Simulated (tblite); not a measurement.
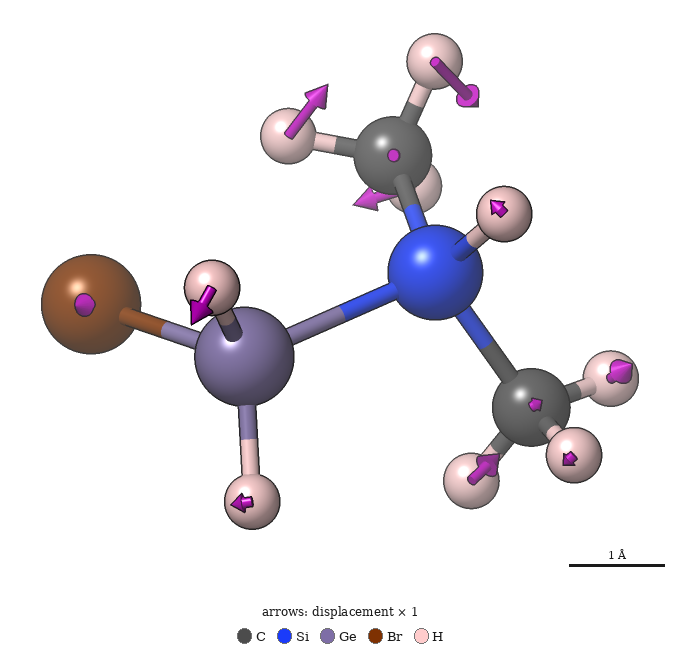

A relaxation of C$_{2}$H$_{9}$BrGeSi. The starting structure is drawn; purple arrows show the displacements, at their true length. The two geometries are superimposed by the best rigid fit.

A ball-and-stick model, seen at a tilt.

Level of theory: tblite, GFN2-xTB geometry optimisation, gas phase. 

Question: Atoms of which element are displaced furthest, and by how much?

Answer: Hydrogen: up to 0.96 Å, against 0.33 Å for bromine.

Question: What did the optimiser do to the structure, and how much energy did it gain?

Answer: After 122 geometry steps the energy has fallen by 0.480 eV. The largest move after the best rigid fit is that of an H atom, 0.96 Å. Largest moves by element: H 0.96 Å, Br 0.33 Å, C 0.15 Å, Ge 0.07 Å, Si 0.06 Å. Some distances before and after: Ge–Si 2.323 → 2.391 Å, C–Si 1.853 → 1.898 Å, C–H 1.118 → 1.087 Å, Ge–H 1.557 → 1.531 Å. Among the angles between lasting bonds that change: Si–Ge–H 106.0° → 119.8°, H–Ge–H 114.0° → 101.5°, Br–Ge–H 109.4° → 100.7°. Among other motions, groups turn about C–Si by about 50°, C–Si by about 20°. Cost: 1.5 s on 1 thread of Arm Neoverse N1, with other jobs on the host.
